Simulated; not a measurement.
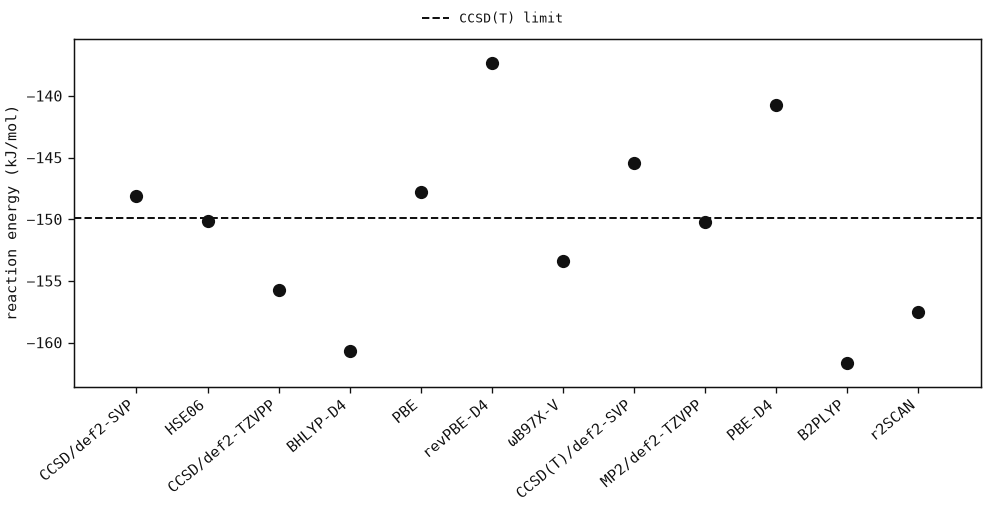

Electronic reaction energy of C₂H₅ClF₂Si (FC[SiH](F)CCl) + HF (F) → CH₃F₃Si (FC[SiH](F)F) + CH₃Cl (CCl) (SMILES in brackets) at several levels (functionals in def2-TZVPP unless a basis is named), isolated molecules at PBE0-D4 triple-zeta geometries, minima by their frequencies, no zero-point or thermal terms. The line is frozen-core CCSD(T) at the basis limit (MP2 extrapolated from triple and quadruple zeta, plus CCSD(T) less MP2 in a smaller set). B2PLYP holds a correlation term that converges slowly with the basis, so part of the distance to the limit is basis error. No dispersion term is added to HSE06, PBE, B2PLYP and r2SCAN. The distance of CCSD/def2-SVP, CCSD/def2-TZVPP, CCSD(T)/def2-SVP and MP2/def2-TZVPP to the limit includes basis error.

### What range do the values span, the line included?

From −161.6 kJ/mol (B2PLYP) to −137.4 kJ/mol (revPBE-D4).

### Give the values.

```csv
level,kJ/mol,less CCSD(T) limit
CCSD/def2-SVP,−148.1,1.7
HSE06,−150.2,−0.3
CCSD/def2-TZVPP,−155.8,−5.9
BHLYP-D4,−160.7,−10.8
PBE,−147.8,2.1
revPBE-D4,−137.4,12.5
ωB97X-V,−153.4,−3.5
CCSD(T)/def2-SVP,−145.5,4.4
MP2/def2-TZVPP,−150.3,−0.4
PBE-D4,−140.7,9.2
B2PLYP,−161.6,−11.7
r2SCAN,−157.5,−7.6
CCSD(T) limit,−149.9,0.0
```

Known limits of this run: one conformer of each flexible molecule.
